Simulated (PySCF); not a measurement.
# C₄H₅B, SMILES `B1C=CC=C1`: electronic structure

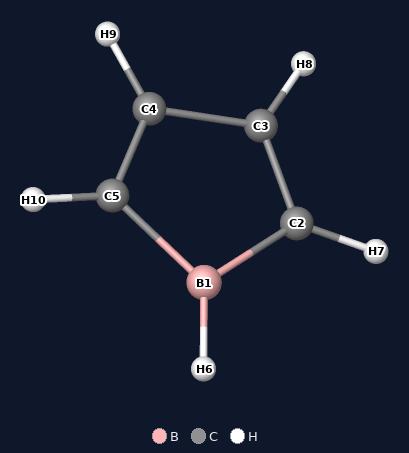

The molecule, with its atoms numbered as below. No frequency check shows the geometry to be a minimum.

Cartesian coordinates (Å):

```
B1       0.0033    1.3315    0.0000
C2      -1.2288    0.3484    0.0000
C3      -0.7457   -0.8976    0.0000
C4       0.7418   -0.9005    0.0000
C5       1.2298    0.3436    0.0000
H6       0.0064    2.4965    0.0000
H7      -2.2847    0.5661    0.0000
H8      -1.3101   -1.8176    0.0000
H9       1.3026   -1.8227    0.0000
H10      2.2865    0.5571    0.0000
```

## 1. Bonding charge

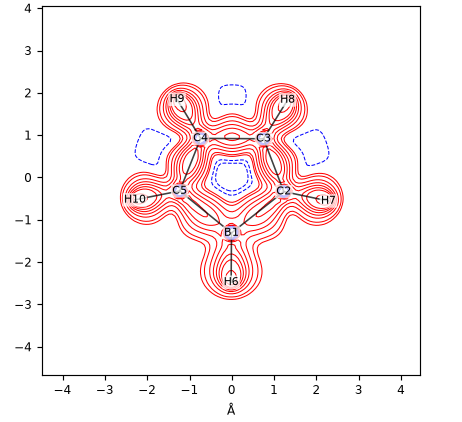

Deformation density (molecule less spherical, spin-averaged free atoms) in the molecular plane; contours at ±0.05 to ±0.8 e/Å³; solid red lines: gain, dashed blue lines: loss.

Method: ωB97X/def2-SVPD; geometry: GFN2-xTB; program: PySCF.

How much density has each bond in this plane gained at its critical point, relative to the free atoms?

Answer. C4–H9 and C3–H8: +0.75 e/Å³ at the bond critical point (bond length 1.08 Å). C2–H7 and C5–H10: +0.71 e/Å³ at the bond critical point (bond length 1.08 Å). C2–C3 and C4–C5: +0.70 e/Å³ at the bond critical point (bond length 1.34 Å). C3–C4: +0.53 e/Å³ at the bond critical point (bond length 1.49 Å). B1–H6: +0.51 e/Å³ at the bond critical point (bond length 1.17 Å). B1–C5: +0.45 e/Å³ at the bond critical point (bond length 1.57 Å). B1–C2: +0.45 e/Å³ at the bond critical point (bond length 1.58 Å). In all, 2.6 electrons gather in the regions of gain relative to the promolecule.

Where do the Hirshfeld charges lie?

Answer. The highest Hirshfeld charge is on B1 (+0.18 e), the lowest on C2 and C5 (−0.14 e).

## 2. Bond critical points

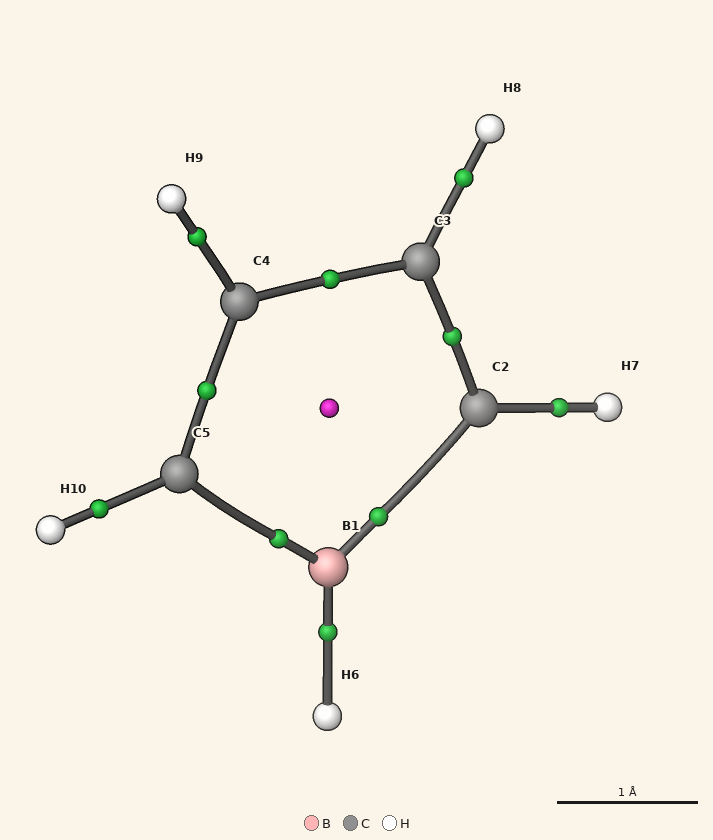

Molecular graph of the electron density (QTAIM): bond paths, bond critical points (green), ring points (magenta, if any); weak paths are dashed.

How many critical points of each kind are there, and does the count close?

Answer. 10 nuclei, 10 bond, 1 ring and 0 cage critical points: 10 − 10 + 1 − 0 = 1, as the Poincaré–Hopf relation requires.

What does the calculation give at each kind of bond critical point?

Answer.
```tsv
bond	length (Å)	ρ (a.u.)	∇²ρ (a.u.)	ε	H (a.u.)
C2–C3 (2 alike)	1.336	0.338	−0.89	0.33	−0.360
C4–H9 (2 alike)	1.079	0.286	−1.10	0.00	−0.314
C2–H7 (2 alike)	1.078	0.282	−1.06	0.00	−0.308
C3–C4	1.488	0.266	−0.66	0.04	−0.225
B1–H6	1.165	0.186	−0.18	0.30	−0.198
B1–C5	1.575	0.183	−0.18	0.33	−0.201
B1–C2	1.576	0.182	−0.19	0.33	−0.200
```

What kind of interaction is C2–H7?

Answer. Shared-shell (covalent): ρ = 0.282, ∇²ρ = −1.06, H = −0.308 a.u.

## 3. Local ionisation energy

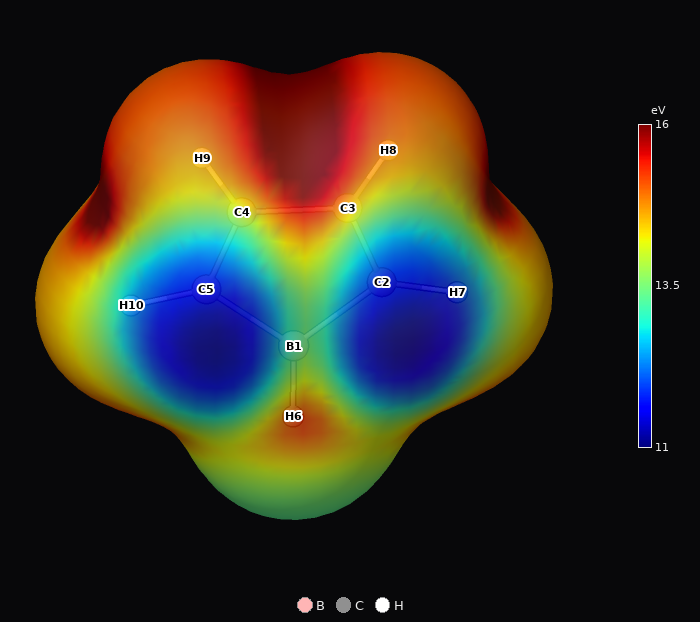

Average local ionisation energy on the surface of electron density 0.001 a.u.

Locate the minima of the map.

Answer. The lowest value is 11.2 eV, off the C4–C5 bond (2.2 to 2.3 Å from its atoms), and at like points elsewhere. Further minima include 13.3 eV, 1.4 Å from H6. For comparison, the highest occupied orbital lies at −8.9 eV.

What volume does the surface enclose, and what is the dipole moment?

Answer. About 104 Å³; the dipole moment is 0.9 D.

## 4. Magnetic shielding

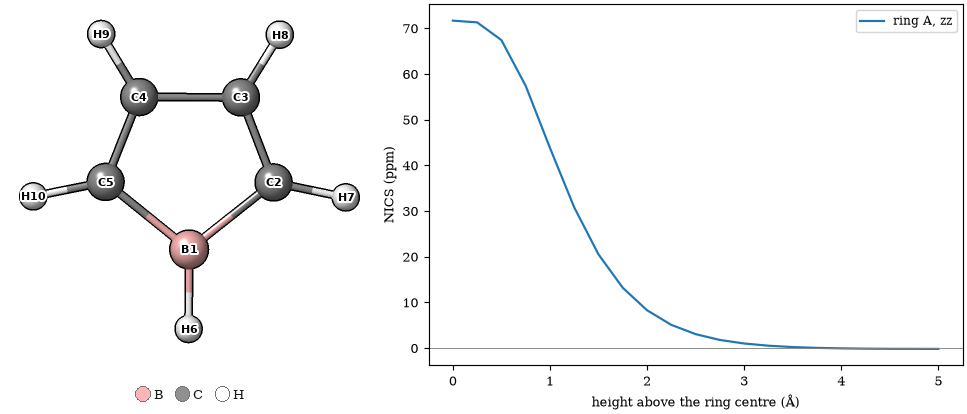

GIAO NICS scans along the ring normals; ring A: 5-membered ring B1/C2/C3/C4/C5.

PySCF calculation, B3LYP/6-311G**, gas phase; geometry: GFN2-xTB. This is a single-reference result, which may miss multireference character in this system.

Read the scans.

Answer. Ring A is strongly paratropic (antiaromatic): NICSzz reaches +71.7 ppm at 0.00 Å; NICS(0) = +22.4, NICS(1) = +13.4, NICS(1)zz = +43.8 ppm.

What absolute proton shieldings does the same calculation give?

Answer. From 25.1 ppm (H6) to 27.0 ppm (H7 and H10).

## 5. The π system

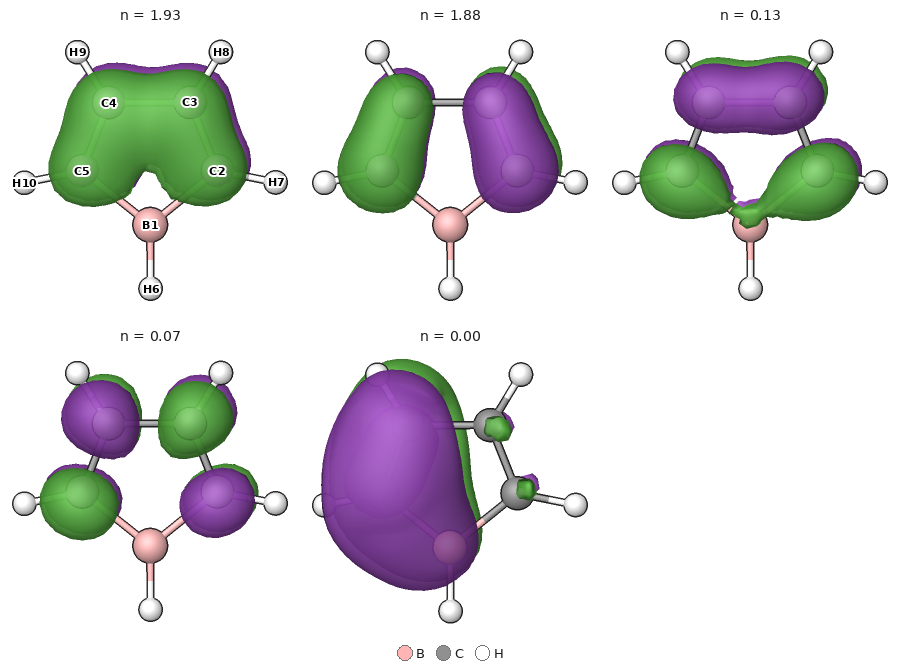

Natural orbitals of the π active space, CASSCF(4,5), singlet state, in order of falling occupation.

Computed with PySCF, def2-SVPD basis, geometry: GFN2-xTB.

How multiconfigurational is the state?

Answer. The leading determinant weighs 0.90; the effective number of unpaired electrons, Σ n²(2−n)², is 0.15; the most occupied of the weakly occupied orbitals holds 0.13 e, as in an ordinary closed-shell π system. The active space lowers the energy by 1.60 eV against Hartree–Fock.

Where does the lowest triplet lie relative to the singlet, at this geometry and within this active space?

Answer. 1.58 eV above it by strongly contracted NEVPT2 (+1.88 eV by CASSCF); a small basis tends to put such gaps a few tenths of an eV too high. This is a vertical energy for π states alone; a state that uses lone pairs or σ orbitals may lie lower.

Timing: 3 timed runs behind this (inputs of 10 atoms) took 8.2 to 58 s of wall time each, on one thread of Intel Xeon 6975P-C (Granite Rapids). The hosts were shared, so the times are rough.
